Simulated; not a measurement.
Ge: single-point calculation

Ge (8 atoms in the cell), computed with DFT, PBE, plane waves, PAW, spin-polarised.

Figures and captions count atoms from 1; the log counts them from 0 in places.

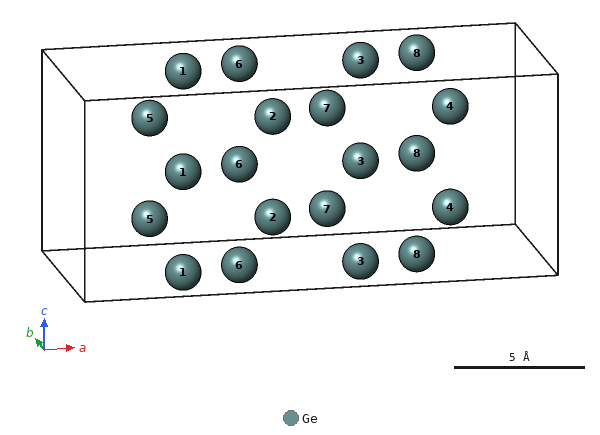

The structure as given in the input (spheres-only view of the 2 repeat of the cell, with the vacuum cut short, seen slightly off an axis; atoms are numbered from 1 in the order of the input). An atom can appear more than once, as a periodic image.

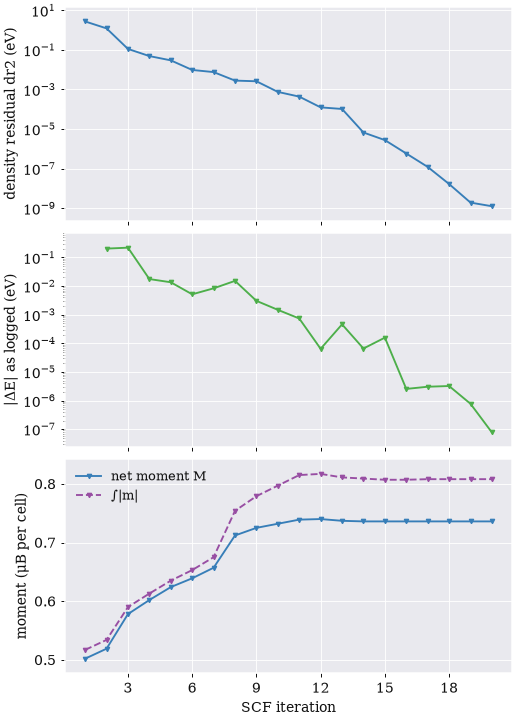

Convergence of the self-consistent field: density residual dr2, size of the energy change and magnetic moment against the SCF iteration. The residual falls at every step. The net moment goes from 0.5 to 0.7 μB per cell.

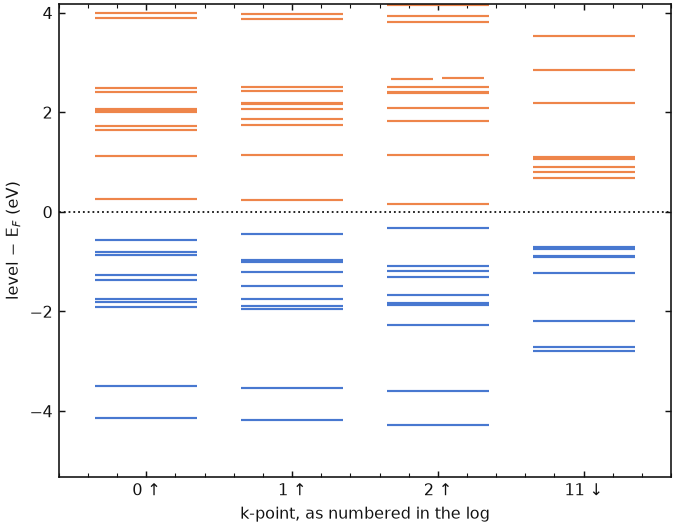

Kohn–Sham levels near the Fermi level (dotted) at the few k-points that the log prints; levels within 0.02 eV of each other stand side by side. The system is metallic on the full mesh.

The input that produced these results follows, with the program's output.

## Input file
```yaml
crystal:
  lattice:
    - [20.7, 0.0, 0.0]
    - [0.0, 10.0, 0.0]
    - [0.0, 0.0, 4.0322314508]
  atoms:
    - { symbol: Ge, position: [0.2725906463, 0.4619457394, 0.0] }
    - { symbol: Ge, position: [0.4437556197, 0.4610273789, 0.5] }
    - { symbol: Ge, position: [0.613303749, 0.4757539712, 0.0] }
    - { symbol: Ge, position: [0.7836333631, 0.4619052757, 0.5], spin: 1.0 }
    - { symbol: Ge, position: [0.2163666369, 0.5380947243, 0.5], spin: 1.0 }
    - { symbol: Ge, position: [0.386696251, 0.5242460288, 1.0] }
    - { symbol: Ge, position: [0.5562443803, 0.5389726211, 0.5] }
    - { symbol: Ge, position: [0.7274093537, 0.5380542606, 0.0] }
basis:
  ecutwfc: 420
kpoints:
  mp_grid: { grid: [1, 1, 22] }
hamiltonian:
  xc: pbe
scf:
  occupations: { method: gaussian, width: 0.05 }
  mixing: { preconditioner: kerker_dos }
output:
  forces: true
  eigenvalues: true
  stress: true
magnetization:
  spin_polarized: true
```

Launch command:
```bash
dft run input.yaml --threads 4 --pin off --max-ram 11264MiB --backend cpu --events-out ev --progress --plain --runs-dir out
```

## What the program printed
```
Engine: dft, x86_64-unknown-linux-gnu
Pseudopotentials: kind: paw
Pseudopotential: Ge, paw, valence charge 14, recommended cutoff 420 eV (normal), Ge.paw
Functional definition: PBE
  parameter kappa = 0.804
  parameter beta = 0.06672455060314922
  exchange = pbe_x(kappa = kappa, mu = beta*pi^2/3)
  correlation = pbe_c(beta = beta)
Crystal: 8 atoms, lattice volume = 834.672 Å³
Basis set: ecut = 420 eV, 16297 PW (Γ), exchange–correlation on 288×144×54 points (8 copies of the dense FFT grid, shifted against one another)
Bands: 69, of which v1, the nominal top of the filled ones, is band 56 counted from 1 (55 counted from 0)
Symmetry: 4 space group operations
Space group: P2/m (ITA 10), of the structure as read, at distance tolerance 9.4e-5 Å
Magnetic group: BNS 10.42 (UNI 49), of the structure as read, at distance tolerance 9.4e-5 Å
k-points: 12 of 22
Non-local potential: Ge, projectors of the file, l = 0: 2, l = 1: 2, l = 2: 3, l = 3: 1
PAW form: soft (Blöchl's): semilocal exchange-correlation on the pseudo side does not see the compensation charge
PAW one-centre angular grid: Ge, 590 points (default); XC on 64 Gauss nodes
Initial density: superposition of atomic densities (neutral atoms: chi_scale 0, normalization atom)
Starting moments: Σ|m| = 2 μB on 2 of 8 sites
Initial wavefunctions: pseudopotential atomic-orbital guess
Functional: x = pbe(κ = 0.804, μ = 0.2195149727645171), c = pbe(β = 0.06672455060314922)
spin=Collinear: DOS-adaptive Kerker preconditioning applied to the charge; magnetization (m = ρ↑ − ρ↓) channel mixes plain (no charge-response kernel on spin).
iter 1 solved again at ethr=2.40e-3 eV; its pass at ethr=3.10e-3 eV (dr2=2.68e0 eV) is discarded
SCF iter   1: F=—  HF=-34354.461779 eV  |F-HF|=—  |Δ(HF+E_count)|=         —  Δρ=2.36e-2 (↑2.36e-2 ↓2.34e-2)  dr2=2.71e0  dr2_m=3.85e0  M=0.502 μB ∫|m|=0.517 μB  β_m=0.30  ethr=2.40e-3  ⟨swp⟩=1.1  Hψ=8234  notcnv=0
SCF iter   2: F=—  HF=-34354.258193 eV  |F-HF|=—  |Δ(HF+E_count)|=   2.04e-1  Δρ=1.66e-2 (↑1.64e-2 ↓1.66e-2)  dr2=1.21e0  dr2_m=1.91e0  M=0.519 μB ∫|m|=0.534 μB  β_m=0.30  ethr=2.40e-3  ⟨swp⟩=2.9  Hψ=2292  notcnv=0  defer=7
SCF iter   3: F=—  HF=-34354.038634 eV  |F-HF|=—  |Δ(HF+E_count)|=   2.20e-1  Δρ=1.13e-2 (↑1.10e-2 ↓1.13e-2)  dr2=1.11e-1  dr2_m=9.45e-1  M=0.578 μB ∫|m|=0.590 μB  β_m=0.30  ethr=1.08e-3  ⟨swp⟩=3.9  Hψ=2608  notcnv=0  defer=45
SCF iter   4: F=—  HF=-34354.056255 eV  |F-HF|=—  |Δ(HF+E_count)|=   1.76e-2  Δρ=7.86e-3 (↑7.85e-3 ↓7.86e-3)  dr2=4.83e-2  dr2_m=4.70e-1  M=0.602 μB ∫|m|=0.613 μB  β_m=0.30  ethr=9.94e-5  ⟨swp⟩=2.2  Hψ=2186  notcnv=0  defer=130
SCF iter   5: F=—  HF=-34354.069869 eV  |F-HF|=—  |Δ(HF+E_count)|=   1.36e-2  Δρ=5.58e-3 (↑5.50e-3 ↓5.58e-3)  dr2=2.94e-2  dr2_m=2.34e-1  M=0.624 μB ∫|m|=0.635 μB  β_m=0.30  ethr=4.31e-5  ⟨swp⟩=1.4  Hψ=1564  notcnv=0  defer=130
SCF iter   6: F=—  HF=-34354.075029 eV  |F-HF|=—  |Δ(HF+E_count)|=   5.16e-3  Δρ=3.93e-3 (↑3.88e-3 ↓3.93e-3)  dr2=9.62e-3  dr2_m=1.16e-1  M=0.639 μB ∫|m|=0.653 μB  β_m=0.30  ethr=2.62e-5  ⟨swp⟩=2.0  Hψ=1823  notcnv=0  defer=130
Mixer restart at iter 6: flushing history
spin-set hold released at iteration 6 (site moments contracting): the magnetisation degrees of freedom join the quasi-Newton model from the next iteration; the mixer history was flushed
SCF iter   7: F=—  HF=-34354.083372 eV  |F-HF|=—  |Δ(HF+E_count)|=   8.34e-3  Δρ=2.76e-3 (↑2.76e-3 ↓2.76e-3)  dr2=7.51e-3  dr2_m=5.79e-2  M=0.657 μB ∫|m|=0.675 μB  β_m=0.65  ethr=8.59e-6  ⟨swp⟩=1.4  Hψ=1559  notcnv=0  defer=130
SCF iter   8: F=—  HF=-34354.098616 eV  |F-HF|=—  |Δ(HF+E_count)|=   1.52e-2  Δρ=1.60e-4 (↑1.60e-4 ↓1.49e-4)  dr2=2.79e-3  dr2_m=1.45e-4  M=0.712 μB ∫|m|=0.754 μB  β_m=0.82  ethr=6.70e-6  ⟨swp⟩=2.0  Hψ=2717  notcnv=0  defer=130
SCF iter   9: F=—  HF=-34354.101669 eV  |F-HF|=—  |Δ(HF+E_count)|=   3.05e-3  Δρ=1.10e-4 (↑1.01e-4 ↓1.10e-4)  dr2=2.58e-3  dr2_m=4.49e-5  M=0.725 μB ∫|m|=0.779 μB  β_m=0.87  ethr=2.49e-6  ⟨swp⟩=2.0  Hψ=2781  notcnv=0  defer=130
SCF iter  10: F=—  HF=-34354.103154 eV  |F-HF|=—  |Δ(HF+E_count)|=   1.48e-3  Δρ=6.22e-5 (↑6.22e-5 ↓5.01e-5)  dr2=7.50e-4  dr2_m=6.16e-6  M=0.732 μB ∫|m|=0.797 μB  β_m=0.92  ethr=2.30e-6  ⟨swp⟩=2.5  Hψ=2818  notcnv=0  defer=130
SCF iter  11: F=—  HF=-34354.103892 eV  |F-HF|=—  |Δ(HF+E_count)|=   7.38e-4  Δρ=3.68e-5 (↑3.68e-5 ↓3.36e-5)  dr2=4.33e-4  dr2_m=1.97e-6  M=0.739 μB ∫|m|=0.815 μB  β_m=0.83  ethr=6.70e-7  ⟨swp⟩=2.5  Hψ=2033  notcnv=0  defer=130
SCF iter  12: F=—  HF=-34354.103956 eV  |F-HF|=—  |Δ(HF+E_count)|=   6.43e-5  Δρ=2.77e-5 (↑2.65e-5 ↓2.77e-5)  dr2=1.24e-4  dr2_m=3.88e-6  M=0.740 μB ∫|m|=0.817 μB  β_m=0.91  ethr=3.87e-7  ⟨swp⟩=3.0  Hψ=2783  notcnv=0  defer=130
SCF iter  13: F=—  HF=-34354.104417 eV  |F-HF|=—  |Δ(HF+E_count)|=   4.60e-4  Δρ=1.91e-5 (↑1.91e-5 ↓1.73e-5)  dr2=1.03e-4  dr2_m=2.96e-7  M=0.737 μB ∫|m|=0.811 μB  β_m=0.74  ethr=1.11e-7  ⟨swp⟩=2.0  Hψ=1962  notcnv=0  defer=130
SCF iter  14: F=—  HF=-34354.104482 eV  |F-HF|=—  |Δ(HF+E_count)|=   6.58e-5  Δρ=7.12e-6 (↑6.87e-6 ↓7.12e-6)  dr2=6.67e-6  dr2_m=2.34e-7  M=0.736 μB ∫|m|=0.809 μB  β_m=0.87  ethr=9.16e-8  ⟨swp⟩=2.0  Hψ=1761  notcnv=0  defer=130
SCF iter  15: F=—  HF=-34354.104640 eV  |F-HF|=—  |Δ(HF+E_count)|=   1.58e-4  Δρ=5.00e-6 (↑4.03e-6 ↓5.00e-6)  dr2=2.76e-6  dr2_m=8.43e-8  M=0.736 μB ∫|m|=0.807 μB  β_m=0.81  ethr=5.95e-9  ⟨swp⟩=2.1  Hψ=2051  notcnv=0  defer=130
SCF iter  16: F=—  HF=-34354.104643 eV  |F-HF|=—  |Δ(HF+E_count)|=   2.55e-6  Δρ=3.30e-6 (↑3.30e-6 ↓3.07e-6)  dr2=5.80e-7  dr2_m=4.62e-8  M=0.736 μB ∫|m|=0.807 μB  β_m=0.74  ethr=2.47e-9  ⟨swp⟩=2.1  Hψ=2561  notcnv=0  defer=130
SCF iter  17: F=—  HF=-34354.104646 eV  |F-HF|=—  |Δ(HF+E_count)|=   3.04e-6  Δρ=1.57e-6 (↑1.57e-6 ↓1.52e-6)  dr2=1.22e-7  dr2_m=1.54e-8  M=0.736 μB ∫|m|=0.808 μB  β_m=0.84  ethr=5.18e-10  ⟨swp⟩=2.1  Hψ=2880  notcnv=0  defer=130
SCF iter  18: F=—  HF=-34354.104649 eV  |F-HF|=—  |Δ(HF+E_count)|=   3.22e-6  Δρ=7.38e-7 (↑6.16e-7 ↓7.38e-7)  dr2=1.67e-8  dr2_m=2.11e-9  M=0.736 μB ∫|m|=0.808 μB  β_m=0.79  ethr=8.93e-11  ⟨swp⟩=15.2  Hψ=7251  notcnv=0
SCF iter  19: F=—  HF=-34354.104650 eV  |F-HF|=—  |Δ(HF+E_count)|=   7.71e-7  Δρ=2.41e-7 (↑2.41e-7 ↓2.34e-7)  dr2=1.92e-9  dr2_m=2.84e-10  M=0.736 μB ∫|m|=0.808 μB  β_m=0.78  ethr=1.49e-11  ⟨swp⟩=11.1  Hψ=5496  notcnv=0
SCF iter  20: F=-34354.104650 eV  HF=-34354.104650 eV  |F-HF|=1.41e-8  |Δ(HF+E_count)|=   7.68e-8  Δρ=1.18e-7 (↑1.18e-7 ↓1.18e-7)  dr2=1.26e-9  dr2_m=5.96e-11  M=0.736 μB ∫|m|=0.808 μB  ethr=1.71e-12  ⟨swp⟩=6.2  Hψ=4390  notcnv=0
SCF 1 converged in 20 iterations: F = -34354.104650 eV  dr2 = 1.26e-9
  greatest PAW one-centre occupation: 0.998 electrons in one spin orbital (limit 2), on the Ge atom at site 4 (counted from 0), in its partial waves of l = 2
SCF converged after 20 iterations
Magnetization: 0.7363 μB (56.3681 up, 55.6319 down)
Absolute magnetization: 0.8126 μB (∫|ρ↑−ρ↓|, with the PAW one-centre terms)
Spin contamination: 0.0172 ħ² per cell (⟨S²⟩ above its minimum at these occupations)
Per-site moments (μB) at R_I (Å): [(0.02759733350628522, 1.0076413820554977), (0.01272263330956348, 0.9985097339892374), (0.010136228196355127, 0.998509733989237), (0.07478412719770101, 1.0103392366997228), (0.07478412719770154, 1.0103392366997235), (0.01013622819635546, 0.9985097339892374), (0.012722633309563398, 0.998509733989237), (0.02759733350628557, 1.0076413820554992)]
Free energy (F): -34354.104650 eV
Harris-Foulkes:  -34354.104650 eV  (|F-HF|=1.41e-8)
Internal energy: -34354.100867 eV  (E = F + TS)
E sigma→0 (E₀):  -34354.102758 eV
Entropy (-TS):   -0.003783 eV (-0.473 meV/atom)
Fermi energy:    -1.763412 eV
--- Per-component energies (eV) ---
  E_band       = -2289.385713
  E_kinetic    = 877.371186
  E_local      = -48959.852215  (includes V_loc(G=0)·N_el)
  E_nonlocal   = 3331.992165
  E_hartree    = 22718.699090
  E_xc         = -596.198617
  E_vxc        = -504.314605  (∫ρ·V_xc dr)
  E_paw        = -16141.570176  (= ΣΔE_a)
  E_vpaw       = -2471.986714  (= ΣTr[D̂ρ^β])
  E_aug_tail   = 0.002548  (compensation charges beyond the density's cutoff)
  E_ewald      = 4415.455152
  E_smearing   = -0.003783  (= −TS)
  E_closure    = -0.000000  (closes the sum)
  Σ components = -34354.104650   (vs F -34354.104650, Δ=0.00e0)
--- Forces (eV/Å), atoms counted from 1 ---
  atom   1  Ge    -0.00048962     0.00204312     0.00000000
  atom   2  Ge     0.00255317     0.00013967     0.00000000
  atom   3  Ge     0.00137187     0.00009255     0.00000000
  atom   4  Ge    -0.00231144     0.00143049     0.00000000
  atom   5  Ge     0.00231144    -0.00143049     0.00000000
  atom   6  Ge    -0.00137187    -0.00009255     0.00000000
  atom   7  Ge    -0.00255317    -0.00013967     0.00000000
  atom   8  Ge     0.00048962    -0.00204312     0.00000000
  max |Σ_I F_I| component: 4.34e-19 eV/Å
--- Stress (GPa, compression-positive) ---
       -0.000599      -0.000174       0.000000
       -0.000174       0.013662       0.000000
        0.000000       0.000000       0.003139
  P = ⅓ Tr σ = 0.0054 GPa (0.054 kbar)
--- Band table (eV; the first three rows and the last of 24) ---
  k-point 0 ↑: bands = ["-26.2660", "-26.2544", "-26.2498", "-26.2331", "-26.2080", "-26.1972", "-26.1926", "-26.1858", "-26.1770", "-26.1768", "-26.1728", "-26.1636", "-26.1612", "-26.1317", "-26.1313", "-26.1242", "-26.1242", "-26.1134", "-26.1131", "-26.0840", "-26.0659", "-26.0633", "-26.0480", "-26.0417", "-26.0379", "-26.0251", "-26.0220", "-25.9792", "-25.9694", "-25.9432", "-25.9037", "-25.9035", "-25.8786", "-25.8782", "-25.8456", "-25.8454", "-25.8100", "-25.8099", "-25.7774", "-25.7773", "-12.8229", "-12.3642", "-11.7462", "-11.1978", "-8.4963", "-7.2797", "-5.9059", "-5.2705", "-3.6660", "-3.5644", "-3.5052", "-3.1334", "-3.0222", "-2.6369", "-2.5630", "-2.3238", "-1.5089", "-0.6360", "-0.1167", "-0.0364", "0.2428", "0.2737", "0.3012", "0.6449", "0.7161", "2.1270", "2.2245", "2.5920", "2.7499"]
  k-point 1 ↑: bands = ["-26.2673", "-26.2552", "-26.2494", "-26.2331", "-26.2083", "-26.1973", "-26.1931", "-26.1851", "-26.1799", "-26.1772", "-26.1692", "-26.1620", "-26.1605", "-26.1319", "-26.1316", "-26.1241", "-26.1239", "-26.1134", "-26.1131", "-26.0832", "-26.0659", "-26.0644", "-26.0484", "-26.0411", "-26.0374", "-26.0261", "-26.0233", "-25.9795", "-25.9685", "-25.9421", "-25.9032", "-25.9031", "-25.8789", "-25.8785", "-25.8460", "-25.8458", "-25.8110", "-25.8108", "-25.7761", "-25.7760", "-12.8058", "-12.3473", "-11.7291", "-11.1794", "-8.5068", "-7.2984", "-5.9389", "-5.2908", "-3.7176", "-3.6541", "-3.5086", "-3.2441", "-2.9618", "-2.7710", "-2.7357", "-2.2019", "-1.5298", "-0.6241", "-0.0151", "0.0960", "0.3135", "0.4042", "0.4339", "0.6669", "0.7452", "2.1032", "2.2202", "2.4957", "2.8276"]
  k-point 2 ↑: bands = ["-26.2704", "-26.2574", "-26.2487", "-26.2331", "-26.2090", "-26.1977", "-26.1950", "-26.1841", "-26.1832", "-26.1769", "-26.1644", "-26.1587", "-26.1571", "-26.1326", "-26.1323", "-26.1237", "-26.1233", "-26.1132", "-26.1131", "-26.0808", "-26.0676", "-26.0659", "-26.0493", "-26.0395", "-26.0360", "-26.0290", "-26.0264", "-25.9801", "-25.9663", "-25.9394", "-25.9019", "-25.9016", "-25.8800", "-25.8795", "-25.8472", "-25.8469", "-25.8132", "-25.8130", "-25.7730", "-25.7729", "-12.7549", "-12.2968", "-11.6778", "-11.1244", "-8.5408", "-7.3581", "-6.0436", "-5.3643", "-4.0322", "-3.6374", "-3.5982", "-3.4389", "-3.0673", "-2.9548", "-2.8581", "-2.0794", "-1.5968", "-0.6155", "0.0716", "0.3264", "0.6183", "0.6403", "0.7456", "0.9045", "0.9166", "2.0568", "2.1743", "2.4018", "2.8904"]
  k-point 11 ↓: bands = ["-26.2713", "-26.2552", "-26.2518", "-26.2454", "-26.2310", "-26.2081", "-26.1990", "-26.1744", "-26.1739", "-26.1523", "-26.1368", "-26.1367", "-26.1261", "-26.1149", "-26.1134", "-26.1114", "-26.1088", "-26.0969", "-26.0822", "-26.0721", "-26.0706", "-26.0667", "-26.0581", "-26.0358", "-26.0268", "-26.0266", "-25.9805", "-25.9787", "-25.9604", "-25.9201", "-25.8967", "-25.8966", "-25.8725", "-25.8697", "-25.8471", "-25.8464", "-25.7940", "-25.7935", "-25.7606", "-25.7602", "-10.9746", "-10.9071", "-10.8366", "-9.5193", "-9.4798", "-8.9101", "-8.8984", "-8.7046", "-4.5544", "-4.4724", "-3.9504", "-2.9869", "-2.6784", "-2.6431", "-2.5040", "-2.4600", "-1.0803", "-0.9683", "-0.8577", "-0.6936", "-0.6697", "0.4327", "1.0946", "1.7734", "3.0518", "3.2551", "3.5529", "3.5864", "3.6081"]
```

## Results in brief

```csv
quantity,value
outcome,converged
electrons treated,112
free energy,−34354.1046 eV
Fermi energy,−1.763 eV
gap on the k-point mesh,none (metallic)
net moment of the cell,0.74 μB
integrated absolute moment,0.81 μB
largest force (length of the vector),0.003 eV/Å
hardware,"4 threads of Intel Xeon @ 2.50GHz (Skylake/Cascade Lake), 192 GiB of memory available, shared host"
wall time,73 s (CPU time 4.4 min)
peak memory,2.2 GiB
```

## Remarks

Settings chosen away from the usual ones: scf.mixing.preconditioner set to kerker_dos.
